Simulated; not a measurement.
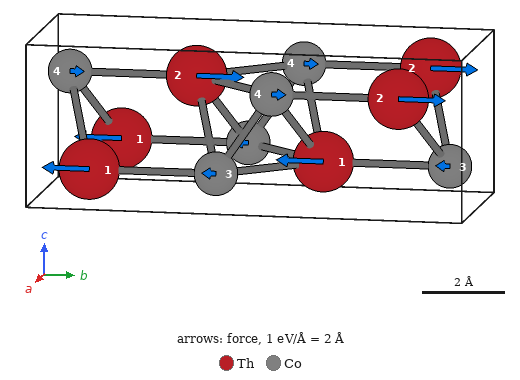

Starting geometry of crystalline ThCo (built on the CrB type) (coarse preliminary run) with the computed forces as blue arrows. A ball-and-stick model of the conventional cell (2 times the calculation's cell), seen slightly off an axis. Lengths and directions refer to the drawn axes.

The calculation used DFT PBEsol, scalar-relativistic, plane waves, PAW.

The input:
```yaml
crystal:
  lattice:
    - [2.0627047042, -5.4507709428, 0.0]
    - [2.0627047042, 5.4507709428, 0.0]
    - [0.0, 0.0, 4.0650145893]
  atoms:
    - { symbol: Th, position: [0.85475, 0.14525, 0.25] }
    - { symbol: Th, position: [0.14525, 0.85475, 0.75] }
    - { symbol: Co, position: [0.564, 0.436, 0.25], spin: 0.06 }
    - { symbol: Co, position: [0.436, 0.564, 0.75], spin: 0.06 }
basis:
  ecutwfc: 420
  ecutrho_ratio: 4
kpoints:
  mp_grid: { grid: [6, 6, 6] }
hamiltonian:
  xc: pbesol
scf:
  occupations: { method: gaussian, width: 0.05 }
  lower_state_search: "off"
output:
  forces: true
  stress: true
  eigenvalues: true
  populations: true
magnetization:
  spin_polarized: true
relax:
  f_tol: 0.04
  max_steps: 40
  cell: { stress_tol: 0.4, fix: [volume] }
checkpoint:
  read: start.run
  write: ck
  compress: false
  write_wavefunctions: false
  write_every: 100000
```

Command:
```bash
dft run input.yaml --threads 4 --pin off --max-ram 4096MiB --backend cpu --events-out ev --progress --plain --runs-dir out
```

Question: Is this structure relaxed? If not, where do the atoms go?

Answer: It isn't relaxed: the largest force vector, on Th atoms, is 0.60 eV/Å. The final displacements follow the starting forces only in part (cosine between the two patterns 0.83). The largest moves relative to the cell, 0.25 Å, are those of Co3 and Co4. Co3 goes along −b. By element the largest moves are Co 0.25 Å, Th 0.20 Å. The drawn cell changes at constant volume: a 4.125 → 3.751 Å (−9.1 %), b 10.902 → 12.072 Å (+10.7 %), c 4.065 → 4.038 Å (−0.7 %). Some distances before and after: Co3–Co4 2.465 → 2.877 Å, Th1–Co3 3.170 → 3.462 Å, Th1–Co4 3.028 → 2.805 Å, Th1–Co3 (another image) 3.075 → 3.185 Å. The space group stays Cmcm (No. 63). The energy falls by 0.478 eV per cell of the calculation in 7 accepted moves (8 points after the start). Largest force component: 0.6 eV/Å at the start, 0.021 eV/Å at the end. The pressure goes from −11.81 to −11.35 GPa. At 1 point the geometry stayed and the basis and grid were re-selected for the new cell (energy shift of 12.2 meV per cell of the calculation at most each time). The program noted that the starting moments weren't kept. The run took roughly 10 core-minutes on a shared host.
